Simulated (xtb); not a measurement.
## CH3CdF (charge −1): energy and gradient calculation

System: CH3CdF, charge −1, multiplicity 2.
Method: GFN2-xTB, GBSA solvent ch2cl2 (xtb 6.7.1).

The geometry is that of the parent species in another charge or spin state. The geometry comes from this level: GFN1-xTB.

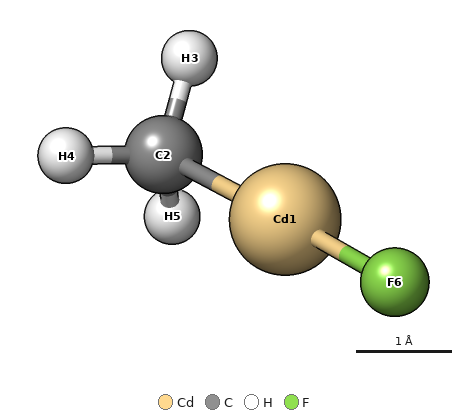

Figure 1. The input geometry (ball-and-stick view, seen at a tilt; atoms are numbered from 1 in the order of the input). Sticks mark near contacts. Bond lengths as drawn: Cd–F 1.93 Å, C–Cd 2.12 Å and C–H 1.09 Å.

Input (geom.xyz):
```
6

Cd    -0.009790     0.017630    -1.272950
C      0.003150    -0.000690     0.847570
H     -0.446490     0.913750     1.223280
H      1.027210    -0.071230     1.201540
H     -0.562830    -0.855560     1.205790
F     -0.011260    -0.003900    -3.205230
```

Run as:
```bash
xtb geom.xyz --gbsa ch2cl2 --norestart -c -1 --uhf 1 --grad > run.log 2> xtb.err
```

What the program printed:
```
* xtb version 6.7.1
   ID    Z sym.   atoms
    1   48 Cd     1
    2    6 C      2
    3    1 H      3-5
    4    9 F      6

           -------------------------------------------------
          |                Calculation Setup                |
           -------------------------------------------------

          program call               : xtb geom.xyz --gbsa ch2cl2 --norestart -c -1 --uhf 1 --grad
          coordinate file            : geom.xyz
          omp threads                :                     1

           -------------------------------------------------
          |                 G F N 2 - x T B                 |
           -------------------------------------------------

      * Hamiltonian:
        H0-scaling (s, p, d)           1.850000    2.230000    2.230000
        zeta-weighting                 0.500000
      * Dispersion:
        s8                             2.700000
        a1                             0.520000
        a2                             5.000000
        s9                             5.000000
      * Repulsion:
        kExp                           1.500000    1.000000
        rExp                           1.000000
      * Coulomb:
        alpha                          2.000000
        third order                    shell-resolved
        anisotropic                    true
        a3                             3.000000
        a5                             4.000000
        cn-shift                       1.200000
        cn-exp                         4.000000
        max-rad                        5.000000

      * Solvation model:               GBSA
        Solvent                        ch2cl2
        Parameter file                 internal GFN2-xTB/GBSA
        Dielectric constant                8.9300E+00
        Reference state                gsolv [1 M gas/solution]
        Free energy shift                  4.4408E-03 Eh       2.7867E+00 kcal/mol
        Temperature                        2.9815E+02 K
        Density                            1.3300E+00 kg/L
        Solvent mass                       8.4930E+01 g/mol
        Interaction kernel             Still
        Born radius scaling (c1)           1.4917E+00
        Born radii integrator          GBOBC
        Born offset                        0.0000E+00 a0       0.0000E+00 AA
        H-bond correction              false
        Ion screening                  false
        Surface tension                    1.0000E-05 Eh       1.5569E+01 dyn/cm
        Grid points                               230 per atom

          ...................................................
          :                      SETUP                      :
          :.................................................:
          :  # basis functions                  15          :
          :  # atomic orbitals                  15          :
          :  # shells                            9          :
          :  # electrons                        17          :
          :  max. iterations                   250          :
          :  Hamiltonian                  GFN2-xTB          :
          :  restarted?                      false          :
          :  GBSA solvation                   true          :
          :  PC potential                    false          :
          :  electronic temp.          300.0000000     K    :
          :  accuracy                    1.0000000          :
          :  -> integral cutoff          0.2500000E+02      :
          :  -> integral neglect         0.1000000E-07      :
          :  -> SCF convergence          0.1000000E-05 Eh   :
          :  -> wf. convergence          0.1000000E-03 e    :
          :  Broyden damping             0.4000000          :
          :  net charge                         -1          :
          :  unpaired electrons                  1          :
          ...................................................

 iter      E             dE          RMSdq      gap      omega  full diag
   1     -9.2000048 -0.920000E+01  0.938E+00    2.33       0.0  T
   2     -9.2220331 -0.220283E-01  0.415E+00    3.13       1.0  T
   3     -9.2233053 -0.127222E-02  0.206E+00    3.31       1.0  T
   4     -9.2246562 -0.135088E-02  0.254E-01    3.56       1.0  T
   5     -9.2247038 -0.476456E-04  0.117E-01    3.53       1.0  T
   6     -9.2247212 -0.173647E-04  0.456E-02    3.53       1.0  T
   7     -9.2247213 -0.756208E-07  0.707E-03    3.54       5.8  T
   8     -9.2247214 -0.152104E-06  0.491E-03    3.54       8.3  T
   9     -9.2247214 -0.381629E-08  0.501E-04    3.54      81.4  T
  10     -9.2247214 -0.359137E-09  0.238E-04    3.54     171.2  T

   *** convergence criteria satisfied after 10 iterations ***

         #    Occupation            Energy/Eh            Energy/eV
      -------------------------------------------------------------
         1        2.0000           -0.6521748             -17.7466
       ...           ...                  ...                  ...
         3        2.0000           -0.4009281             -10.9098
         4        2.0000           -0.4007220             -10.9042
         5        2.0000           -0.3774467             -10.2708
         6        2.0000           -0.3646059              -9.9214
         7        2.0000           -0.3646056              -9.9214
         8        2.0000           -0.2982783              -8.1166
         9        1.0000           -0.1004654              -2.7338 (HOMO)
        10                          0.0294569               0.8016 (LUMO)
        11                          0.0295362               0.8037
        12                          0.2022118               5.5025
        13                          0.2960074               8.0548
        14                          0.2962289               8.0608
        15                          0.7705978              20.9690
      -------------------------------------------------------------
                  HL-Gap            0.1299223 Eh            3.5354 eV
             Fermi-level           -0.1174381 Eh           -3.1957 eV

 SCC (total)                   0 d,  0 h,  0 min,  0.001 sec
 SCC setup                      ...        0 min,  0.000 sec (  8.015%)
 Dispersion                     ...        0 min,  0.000 sec (  1.115%)
 classical contributions        ...        0 min,  0.000 sec (  0.327%)
 integral evaluation            ...        0 min,  0.000 sec ( 11.903%)
 iterations                     ...        0 min,  0.001 sec ( 51.670%)
 molecular gradient             ...        0 min,  0.000 sec ( 23.016%)
 printout                       ...        0 min,  0.000 sec (  3.032%)

         :::::::::::::::::::::::::::::::::::::::::::::::::::::
         ::                     SUMMARY                     ::
         :::::::::::::::::::::::::::::::::::::::::::::::::::::
         :: total energy              -9.166287574328 Eh    ::
         :: w/o Gsasa/hb/shift        -9.162871850106 Eh    ::
         :: gradient norm              0.091965540608 Eh/a0 ::
         :: HOMO-LUMO gap              3.535364537991 eV    ::
         ::.................................................::
         :: SCC energy                -9.224721309620 Eh    ::
         :: -> isotropic ES            0.202899305893 Eh    ::
         :: -> anisotropic ES          0.009880556165 Eh    ::
         :: -> anisotropic XC          0.001940076946 Eh    ::
         :: -> dispersion             -0.002556199225 Eh    ::
         :: -> Gsolv                  -0.094933955782 Eh    ::
         ::    -> Gelec               -0.091518231561 Eh    ::
         ::    -> Gsasa               -0.007856553395 Eh    ::
         ::    -> Ghb                  0.000000000000 Eh    ::
         ::    -> Gshift               0.004440829173 Eh    ::
         :: repulsion energy           0.058433735293 Eh    ::
         :: add. restraining           0.000000000000 Eh    ::
         :: total charge              -1.000000000000 e     ::
         :::::::::::::::::::::::::::::::::::::::::::::::::::::

           -------------------------------------------------
          |                Property Printout                |
           -------------------------------------------------

    * Orbital Energies and Occupations

         #    Occupation            Energy/Eh            Energy/eV
      -------------------------------------------------------------
         1        2.0000           -0.6521748             -17.7466
         2        2.0000           -0.5003393             -13.6149
         3        2.0000           -0.4009281             -10.9098
         4        2.0000           -0.4007220             -10.9042
         5        2.0000           -0.3774467             -10.2708
         6        2.0000           -0.3646059              -9.9214
         7        2.0000           -0.3646056              -9.9214
         8        2.0000           -0.2982783              -8.1166
         9        1.0000           -0.1004654              -2.7338 (HOMO)
        10                          0.0294569               0.8016 (LUMO)
        11                          0.0295362               0.8037
        12                          0.2022118               5.5025
        13                          0.2960074               8.0548
        14                          0.2962289               8.0608
        15                          0.7705978              20.9690
      -------------------------------------------------------------
                  HL-Gap            0.1299223 Eh            3.5354 eV
             Fermi-level           -0.1174381 Eh           -3.1957 eV

     #   Z          covCN         q      C6AA      α(0)
     1  48          1.522     0.220   197.561    26.979
     2   6          3.619    -0.295    27.186     7.520
     3   1          0.926    -0.070     4.616     3.360
     4   1          0.926    -0.071     4.639     3.368
     5   1          0.926    -0.071     4.647     3.371
     6   9          0.676    -0.714    18.204     5.037

 Mol. C6AA /au·bohr⁶  :        880.074802
 Mol. C8AA /au·bohr⁸  :      40908.912347
 Mol. α(0) /au        :         49.634478

Wiberg/Mayer (AO) data.
largest (>0.10) Wiberg bond orders for each atom

 ---------------------------------------------------------------------------
     #   Z sym  total        # sym  WBO       # sym  WBO       # sym  WBO
 ---------------------------------------------------------------------------
     1  48      1.139 --     2      0.559     6      0.480
     2   6      3.492 --     3      0.961     4      0.961     5      0.961
                             1      0.559
     3   1      0.995 --     2      0.961
     4   1      0.995 --     2      0.961
     5   1      0.995 --     2      0.961
     6   9      0.532 --     1      0.480
 ---------------------------------------------------------------------------

Topologies differ in total number of bonds
Writing topology from bond orders to xtbtopo.mol

molecular dipole:
                 x           y           z       tot (Debye)
 q only:        0.007       0.017       2.835
   full:        0.022      -0.034       3.207       8.151
molecular quadrupole (traceless):
                xx          xy          yy          xz          yz          zz
 q only:       13.185      -0.003      13.187      -0.132      -0.067     -26.372
  q+dip:       13.343      -0.001      13.344      -0.179       0.094     -26.687
   full:       14.092      -0.000      14.088      -0.182       0.078     -28.180

           -------------------------------------------------
          | TOTAL ENERGY               -9.166287574328 Eh   |
          | GRADIENT NORM               0.091965540608 Eh/α |
          | HOMO-LUMO GAP               3.535364537991 eV   |
           -------------------------------------------------

------------------------------------------------------------------------
------------------------------------------------------------------------
 total:
 *  cpu-time:     0 d,  0 h,  0 min,  0.007 sec
 * ratio c/w:     1.000 speedup
 SCF:
 *  cpu-time:     0 d,  0 h,  0 min,  0.002 sec
 * ratio c/w:     1.000 speedup
```

Standard error:
```
normal termination of xtb
```

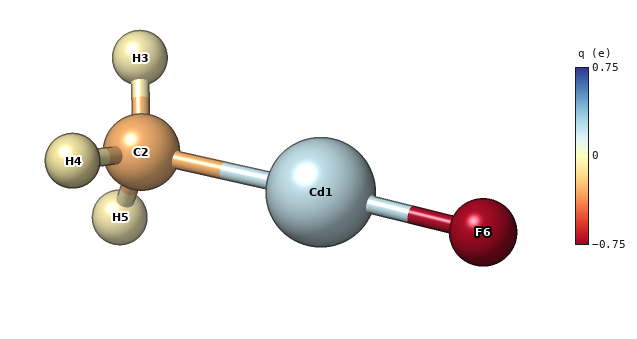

Figure 2. Mulliken charges, as the colour of each atom (ball-and-stick view, seen at a tilt; atoms are numbered from 1 in the order of the input). By element: Cd +0.22, C −0.30, H −0.07 and F −0.71 e.

Results in brief:

- outcome: converged
- electrons treated: 17
- total energy: −9.166288 hartree
- dispersion energy: −0.002556 hartree
- solvation energy: −0.094934 hartree
- basis functions: 15
- largest force: 3.861 eV/Å
- hardware: 1 thread of Arm Neoverse V1, 24 GiB of memory available, shared host
- peak memory: 0.078 GiB
